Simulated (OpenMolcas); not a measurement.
# Single-point calculation, with input and output: SiF$_{2}$ (charge +1) (part 1 of 2)

System: SiF$_{2}$, charge +1, multiplicity 2.
Method: CASPT2/ANO-L-VDZP (OpenMolcas 26.06).

The geometry is that of the parent species in another charge or spin state. The geometry comes from this level: PBE0-D4/def2-TZVP.

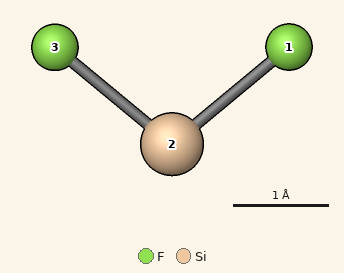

**Figure 1.** The structure (ball-and-stick view, seen on its broad side; atoms are numbered from 1 in the order of the input). Bond lengths as drawn: F–Si 1.60 Å.

The input:
```
* F2Si CASPT2

&gateway
  coord
  3
  angstrom
  F        0.166300       1.246800       0.229400
  Si      -0.594900      -0.046400      -0.330100
  F        0.428600      -1.200400       0.100700
  basis=ANO-L-VDZP
  group=NoSym
  ricd

&seward

&rasscf
  fileorb=$CurrDir/step2.RasOrb
  spin=2
  nactel=3 0 0
  inactive=14
  ras2=4
  orblisting=Nothing

&caspt2
  imaginary=0.3
```

Run on 1 thread of Intel Xeon @ 2.50GHz (Skylake/Cascade Lake), 176 GiB of memory available, shared host.

Run as:
```bash
export MOLCAS_MEM=1860
pymolcas step7.input > step7.log
```

What the program printed:
```
--- Start Module: gateway ---

                                              &GATEWAY

                       available to each process: 1.9 GB of memory, 1 thread

++    Symmetry information:
      ---------------------

                    Character Table for C1

                             E
                    a        1  x, y, xy, Rz, z, xz, Ry, yz, Rx, I
--

++    Basis set information:
      ----------------------

      Basis set label: F.ANO-L...3S2P1D.

      Electronic valence basis set:
      ------------------
      Associated Effective Charge   9.000000 au
      Associated Actual Charge      9.000000 au
      Nuclear Model: Point charge

      Shell  nPrim  nBasis  Cartesian Spherical Contaminant
         s      14       3        X
         p       9       2        X
         d       4       1                 X

      Basis set label: SI.ANO-L...4S3P1D.

      Electronic valence basis set:
      ------------------
      Associated Effective Charge  14.000000 au
      Associated Actual Charge     14.000000 au
      Nuclear Model: Point charge

      Shell  nPrim  nBasis  Cartesian Spherical Contaminant
         s      17       4        X
         p      12       3        X
         d       5       1                 X

      Basis set label: F.ANO-L...3S2P1D.

      Electronic valence basis set:
      ------------------
      Associated Effective Charge   9.000000 au
      Associated Actual Charge      9.000000 au
      Nuclear Model: Point charge

      Shell  nPrim  nBasis  Cartesian Spherical Contaminant
         s      14       3        X
         p       9       2        X
         d       4       1                 X
--

++    Molecular structure info:
      -------------------------

                    ************************************************
                    **** Cartesian Coordinates / bohr, angstrom ****
                    ************************************************

     Center  Label                x              y              z                     x              y              z
        1      F1               0.314261       2.356111       0.433503              0.166300       1.246800       0.229400
        2      SI2             -1.124198      -0.087683      -0.623799             -0.594900      -0.046400      -0.330100
        3      F3               0.809937      -2.268427       0.190295              0.428600      -1.200400       0.100700

                    ***************************************
                    *    InterNuclear Distances / bohr    *
                    ***************************************

               1 F1            2 SI2           3 F3
    1 F1       0.000000
    2 SI2      3.026414        0.000000
    3 F3       4.657381        3.026429        0.000000

                    *******************************************
                    *    InterNuclear Distances / angstrom    *
                    *******************************************

               1 F1            2 SI2           3 F3
    1 F1       0.000000
    2 SI2      1.601509        0.000000
    3 F3       2.464580        1.601517        0.000000
--

            Nuclear Potential Energy            100.65841358 au

--- Stop Module: gateway /rc=_RC_ALL_IS_WELL_ ---
--- Module gateway spent 1 second ---

--- Start Module: seward ---

                                              &SEWARD

                       available to each process: 1.9 GB of memory, 1 thread

               SEWARD will generate:
                  Multipole Moment integrals up to order  2
                  Kinetic Energy integrals
                  Nuclear Attraction integrals (point charge)
                  One-Electron Hamiltonian integrals
                  Velocity integrals
                  Orbital angular momentum around ( -0.1530  -0.0119  -0.0849 )
                  Velocity quadrupole around ( -0.1530  -0.0119  -0.0849 )
                  RI decomposed two-electron repulsion integrals stored Cholesky style
                   - acCD auxiliary basis
                   - CD Threshold:   1.00E-04

                   Integrals are discarded if absolute value <: 1.00E-14
                   Integral cutoff threshold is set to       <: 1.00E-16

            Nuclear Potential Energy            100.65841358 au

      Basis set specifications :
      Symmetry species         a
      Basis functions           46

--- Stop Module: seward /rc=_RC_ALL_IS_WELL_ ---
--- Module seward spent 1 second ---

--- Start Module: rasscf ---

                                              &RASSCF

                       available to each process: 1.9 GB of memory, 1 thread

      Header of the ONEINT file:
      --------------------------

      OrdInt status: non-squared

      Cartesian coordinates in angstrom:
      -----------------------------------------------------
      No.  Label        X            Y            Z
      -----------------------------------------------------
       1   F1         0.16630000   1.24680000   0.22940000
       2   SI2       -0.59490000  -0.04640000  -0.33010000
       3   F3         0.42860000  -1.20040000   0.10070000
      -----------------------------------------------------
      Nuclear repulsion energy =  100.65841358

++    Wave function specifications:
      -----------------------------

      Number of closed shell electrons          28
      Number of electrons in active shells       3
      Max number of holes in RAS1 space          0
      Max nr of electrons in RAS3 space          0
      Number of inactive orbitals               14
      Number of active orbitals                  4
      Number of secondary orbitals              28
      Spin quantum number                      0.5
      State symmetry                             1
--

++    Orbital specifications:
      -----------------------

      Symmetry species                           1
                                                 a
      Frozen orbitals                            0
      Inactive orbitals                         14
      Active orbitals                            4
      RAS1 orbitals                              0
      RAS2 orbitals                              4
      RAS3 orbitals                              0
      Secondary orbitals                        28
      Deleted orbitals                           0
      Number of basis functions                 46
--

++    CI expansion specifications:
      ----------------------------

      Number of CSFs                            20
      Number of determinants                    24
      Number of root(s) required                 1
      Root chosen for geometry opt.              1
      CI root used                               1

      highest root included in the CI            1
      max. size of the explicit Hamiltonian     20
--

++    Optimization specifications:
      ----------------------------

      RASSCF algorithm: LK RI/DF
      Maximum number of macro iterations       200
      Maximum number of SX iterations          100
      Threshold for RASSCF energy            1.000E-08
      Threshold for max MO rotation          1.000E-01
      Threshold for max BLB element          1.000E-04
      Level shift parameter                  5.000E-01
      Make Quasi-Newton update
--

      The MO-coefficients are taken from the file:
      step2.RasOrb
      Title: RASSCF average (pseudo-natural) orbitals

      Total molecular charge    1.00

      ************************************************************************************************************************
      *                                            Wave function control section                                             *
      ************************************************************************************************************************

                                         RASSCF iterations: Energy and convergence statistics
                                         ----------------------------------------------------
```

The OpenMolcas run behind this (3 atoms in its input) needed 10 s of wall time on one thread of Intel Xeon Platinum 8259CL (Skylake/Cascade Lake). The machine was shared with other jobs.
